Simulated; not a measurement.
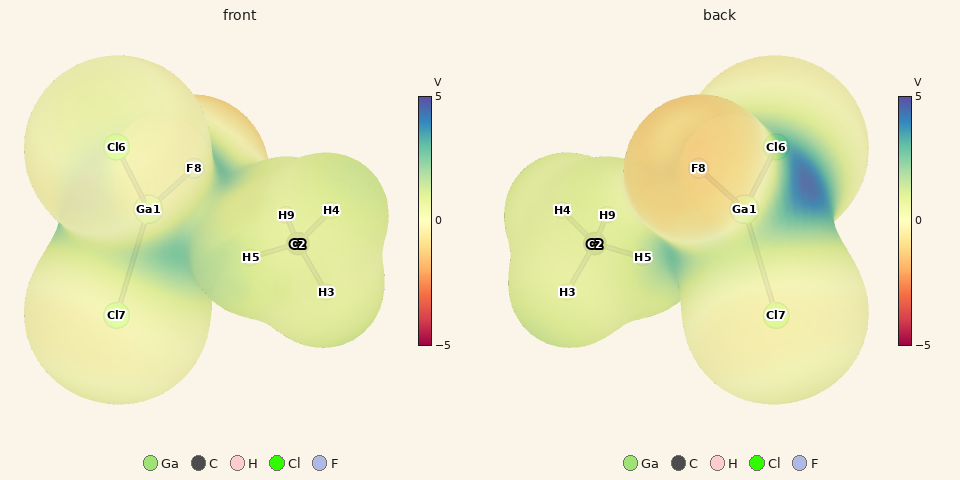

Figure. Cl$_{2}$FGa···CH$_{4}$. The molecular electrostatic potential painted on the density surface at 0.004 e/bohr³, seen from the front and from behind; red is negative and blue positive.

The calculation used an electronic-structure code, RKS B3LYP/def2-SVP.

```xyz
9

Ga   -0.0606   -0.5682   -0.5179
C    -0.0421   -0.2239    2.5843
H    -0.9612   -0.0774    3.1682
H     0.8301   -0.2657    3.2512
H     0.0822    0.6364    1.9068
Cl    1.8769    0.2587   -0.8488
Cl   -1.8647    0.5171   -0.8539
F    -0.1781   -2.2731   -0.1453
H    -0.1147   -1.1782    2.0399
```

**Which sites attract a positive test charge, and which a negative one?**

A positive charge is drawn to the negative regions and a negative charge to the positive ones. The most negative region (about −1.2 V) lies over F8, the most positive (about +4.3 V) over Ga1. Cl6 shows a σ-hole: about +0.5 V at the tip opposite its bond, against about −0.1 V on its flanks. Cl7 shows a σ-hole: about +0.4 V at the tip opposite its bond, against about −0.1 V on its flanks.

The B3LYP/def2-SVP relaxation behind this (9 atoms in its input) took 15 s on 4 threads of Intel Xeon Platinum 8488C (Sapphire Rapids), with a peak memory of 0.32 GiB. The host was shared, and the program was a development build.
